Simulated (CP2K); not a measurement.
# SnH2O2 (SMILES [OH][Sn][OH]) at PBE/TZV2P-MOLOPT-PBE-GTH (core potential)

Aim: the vertical ionisation energy of SnH2O2 at PBE/TZV2P-MOLOPT-PBE-GTH (core potential), from 2 runs. 

Program for the calculation: CP2K 2026.2.

## 1. The system as given

SnH2O2: 5 atoms, total charge 0, spin state singlet. SMILES: `[OH][Sn][OH]`. The shape is that of a PBE0-D4/def2-TZVP optimisation. This is one conformer, not always the lowest.

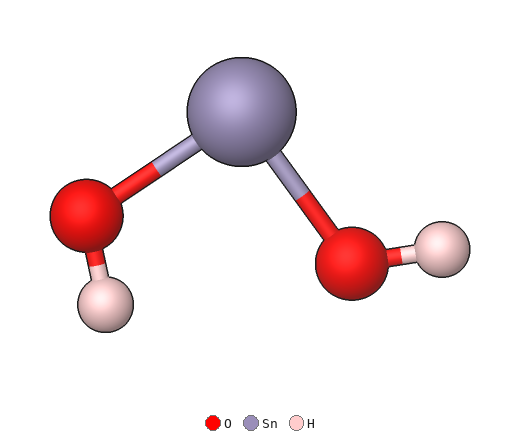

The structure, seen from a chosen angle (oxygen red, tin purple, hydrogen pink).

## 2. A single-point energy at PBE/TZV2P-MOLOPT-PBE-GTH (core potential)

The input, calc.inp:

```
&GLOBAL
   PROJECT_NAME calc
   RUN_TYPE ENERGY
   PRINT_LEVEL MEDIUM
&END GLOBAL

&FORCE_EVAL
   METHOD Quickstep
   &DFT
      BASIS_SET_FILE_NAME BASIS_MOLOPT_UZH
      POTENTIAL_FILE_NAME POTENTIAL_UZH
      # Quickstep
      &QS
         METHOD GPW
         EPS_DEFAULT 1.0E-10
      &END QS
      &MGRID
         CUTOFF 400
         REL_CUTOFF 50
         NGRIDS 4
      &END MGRID
      # no periodic images
      &POISSON
         PERIODIC NONE
         POISSON_SOLVER MULTIPOLE
      &END POISSON
      # self-consistent field
      &SCF
         SCF_GUESS ATOMIC
         EPS_SCF 1.0E-06
         MAX_SCF 150
         ADDED_MOS 5
         &DIAGONALIZATION
            ALGORITHM STANDARD
         &END DIAGONALIZATION
         &MIXING
            METHOD BROYDEN_MIXING
            ALPHA 0.4
            NBUFFER 4
         &END MIXING
      &END SCF
      # exchange and correlation
      &XC
         &XC_FUNCTIONAL PBE
         &END XC_FUNCTIONAL
      &END XC
      &PRINT
         &MOMENTS
            PERIODIC F
            REFERENCE COM
            MAX_MOMENT 1
         &END MOMENTS
         &MO ON
            ENERGIES T
            OCCUPATION_NUMBERS T
            NDIGITS 6
            &EACH
               QS_SCF 0
            &END EACH
            ADD_LAST NUMERIC
         &END MO
         &HIRSHFELD OFF
         &END HIRSHFELD
      &END PRINT
   &END DFT
   # structure
   &SUBSYS
      # box in angstrom
      &CELL
         ABC 10.5 8.6 8.6
         PERIODIC NONE
      &END CELL
      &COORD
         O      4.435400     4.602200     3.701450
         Sn     5.266000     3.480500     5.116150
         O      6.981500     4.427300     4.951350
         H      3.518500     4.418800     3.483850
         H      6.946900     5.119500     4.281950
      &END COORD
      &KIND O
         BASIS_SET TZV2P-MOLOPT-PBE-GTH-q6
         POTENTIAL GTH-PBE-q6
      &END KIND
      &KIND Sn
         BASIS_SET TZV2P-MOLOPT-PBE-GTH-q14
         POTENTIAL GTH-PBE-q14
      &END KIND
      &KIND H
         BASIS_SET TZV2P-MOLOPT-PBE-GTH-q1
         POTENTIAL GTH-PBE-q1
      &END KIND
   &END SUBSYS
&END FORCE_EVAL
```

On the command line:

```console
$ OMP_NUM_THREADS=1 cp2k.psmp -i calc.inp -o calc.out
```

Standard output:

```text
CP2K| version string:                                       CP2K version 2026.2
[...]
 GLOBAL| Method name                                                        CP2K
[...]
 GLOBAL| Run type                                                         ENERGY
[...]
 DFT| Spin restricted Kohn-Sham (RKS) calculation                            RKS
 DFT| Multiplicity                                                             1
[...]
 DFT| Charge                                                                   0
[...]
 FUNCTIONAL| PBE:
 QS| Method:                                                                 GPW
[...]
 QS| Density cutoff [a.u.]:                                                200.0
[...]
 QS| Relative density cutoff [a.u.]:                                        25.0
[...]
                             - Atoms:                                          5
[...]
                             - Spherical basis functions:                    127
[...]
 Number of electrons:                                                         28
[...]
     1 NoMix/Diag. 0.40E+00    0.9     0.82806397      -100.5542717882 -1.01E+02
[...]
    24 Broy./Diag. 0.40E+00    1.1     0.00000031      -100.7994940607 -4.84E-06
  *** SCF run converged in    24 steps ***
[...]
  Overlap energy of the core charge distribution:               0.00000006250596
  Self energy of the core charge distribution:               -193.25189544166014
  Core Hamiltonian energy:                                     56.62963933906138
  Hartree energy:                                              51.77801578066970
  Exchange-correlation energy:                                -15.95525380130686
  Total energy:                                              -100.79949406072996
[...]
                     Mulliken Population Analysis
 #  Atom  Element  Kind  Atomic population                           Net charge
       1     O        1          6.535556                             -0.535556
       2     Sn       2         13.186436                              0.813564
       3     O        1          6.544372                             -0.544372
       4     H        3          0.885505                              0.114495
       5     H        3          0.848131                              0.151869
 # Total charge                             28.000000                  0.000000
[...]
  Dipole moment [Debye]
    X= -0.2099319E+01 Y= -0.1037233E+01 Z=  0.9120324E-01  Total=      2.3433544
 ENERGY| Total FORCE_EVAL ( QS ) energy [hartree]           -100.799494060729955
[...]
```

Wall time 26 s (1 thread of Arm Neoverse V1, shared host); peak memory 0.93 GiB.

## 3. The doublet cation, same level

The input, molecule.xyz:

```xyz
5

O     -0.984300     0.177800    -0.613800
Sn    -0.153700    -0.943900     0.800900
O      1.561800     0.002900     0.636100
H     -1.901200    -0.005600    -0.831400
H      1.527200     0.695100    -0.033300
```

The input, qs.inp:

```
&FORCE_EVAL
    METHOD Quickstep
    &DFT
        BASIS_SET_FILE_NAME BASIS_MOLOPT_UZH
        POTENTIAL_FILE_NAME POTENTIAL_UZH
        CHARGE 1
        MULTIPLICITY 2
        LSD T
        &QS
            METHOD GPW
            EPS_DEFAULT 1.0E-10
        &END QS
        &MGRID
            CUTOFF 400
            REL_CUTOFF 50
            NGRIDS 4
        &END MGRID
        ! cluster boundary conditions
        &POISSON
            PERIODIC NONE
            POISSON_SOLVER MULTIPOLE
        &END POISSON
        &SCF
            SCF_GUESS ATOMIC
            EPS_SCF 1.0E-05
            MAX_SCF 40
            &OT
                MINIMIZER DIIS
                PRECONDITIONER FULL_ALL
            &END OT
            &OUTER_SCF
                EPS_SCF 1.0E-05
                MAX_SCF 2
            &END OUTER_SCF
        &END SCF
        &XC
            &XC_FUNCTIONAL PBE
            &END XC_FUNCTIONAL
        &END XC
        ! extra output
        &PRINT
            &MOMENTS
                PERIODIC F
                REFERENCE COM
                MAX_MOMENT 1
            &END MOMENTS
            &MO_CUBES
                NLUMO 2
                NHOMO -1
                WRITE_CUBE F
            &END MO_CUBES
            &HIRSHFELD OFF
            &END HIRSHFELD
        &END PRINT
    &END DFT
    ! structure
    &SUBSYS
        &CELL
            ABC 10.5 8.6 8.6
            PERIODIC NONE
        &END CELL
        &TOPOLOGY
            COORD_FILE_NAME molecule.xyz
            COORD_FILE_FORMAT XYZ
            &CENTER_COORDINATES
            &END CENTER_COORDINATES
        &END TOPOLOGY
        &KIND O
            BASIS_SET TZV2P-MOLOPT-PBE-GTH-q6
            POTENTIAL GTH-PBE-q6
        &END KIND
        &KIND Sn
            BASIS_SET TZV2P-MOLOPT-PBE-GTH-q14
            POTENTIAL GTH-PBE-q14
        &END KIND
        &KIND H
            BASIS_SET TZV2P-MOLOPT-PBE-GTH-q1
            POTENTIAL GTH-PBE-q1
        &END KIND
    &END SUBSYS
&END FORCE_EVAL

&GLOBAL
    PROJECT_NAME qs
    RUN_TYPE ENERGY
    PRINT_LEVEL MEDIUM
&END GLOBAL
```

On the command line:

```console
$ OMP_NUM_THREADS=1 cp2k.psmp qs.inp > qs.out
```

Standard output, shortened:

```text
CP2K| version string:                                       CP2K version 2026.2
[...]
 GLOBAL| Method name                                                        CP2K
[...]
 GLOBAL| Run type                                                         ENERGY
[...]
 DFT| Spin unrestricted (spin-polarized) Kohn-Sham calculation               UKS
 DFT| Multiplicity                                                             2
[...]
 DFT| Charge                                                                   1
[...]
 FUNCTIONAL| PBE:
 QS| Method:                                                                 GPW
[...]
 QS| Density cutoff [a.u.]:                                                200.0
[...]
 QS| Relative density cutoff [a.u.]:                                        25.0
[...]
                             - Atoms:                                          5
[...]
                             - Spherical basis functions:                    127
[...]
 Number of electrons:                                                         14
[...]
     1 OT DIIS     0.15E+00    1.6     0.10552634       -97.0982109290 -9.71E+01
[...]
    18 OT DIIS     0.15E+00    1.7     0.00000921      -100.4501730915 -2.60E-07
  *** SCF run converged in    18 steps ***
[...]
  Overlap energy of the core charge distribution:               0.00000006250596
  Self energy of the core charge distribution:               -193.25189544166014
  Core Hamiltonian energy:                                     56.34507068094769
  Hartree energy:                                              52.11502038211139
  Exchange-correlation energy:                                -15.65836877542982
  Total energy:                                              -100.45017309152492
[...]
                     Mulliken Population Analysis
 #  Atom  Element  Kind  Atomic population (alpha,beta) Net charge  Spin moment
       1     O        1         3.339043     3.025860    -0.364903     0.313183
       2     Sn       2         6.529540     6.080256     1.390203     0.449284
       3     O        1         3.312664     3.079873    -0.392538     0.232791
       4     H        3         0.415838     0.417416     0.166746    -0.001578
[...]
  Dipole moment [Debye]
    X= -0.2248486E+01 Y= -0.7559479E+00 Z= -0.2451405E+00  Total=      2.3847934
[...]
 HOMO - LUMO gap [eV] :    0.656347
 ENERGY| Total FORCE_EVAL ( QS ) energy [hartree]           -100.450173091524917
[...]
```

Run time: 98 s. Hardware: 1 thread of Arm Neoverse V1, shared host; peak memory 0.8 GiB.

## 4. Summary of results

Level: PBE/TZV2P-MOLOPT-PBE-GTH (core potential).

```
                                          quantity          value
                      singlet SnH2O2: total energy  -100.79949 Eh
                     singlet SnH2O2: dipole moment         2.34 D
                       singlet SnH2O2: HOMO energy       -6.30 eV
                       singlet SnH2O2: LUMO energy       -2.69 eV
                     singlet SnH2O2: HOMO–LUMO gap        3.61 eV
                      doublet cation: total energy  -100.45017 Eh
doublet cation: HOMO energy (highest over α and β)      -13.40 eV
 doublet cation: LUMO energy (lowest over α and β)      -12.74 eV
                              doublet cation: ⟨S²⟩          0.754
vertical ionisation energy (to the doublet cation)       9.506 eV
```

In words: Removing an electron at fixed nuclei costs 9.51 eV (219 kcal/mol). The negative HOMO energy of the first species, 6.30 eV, lies 3.20 eV below that difference.
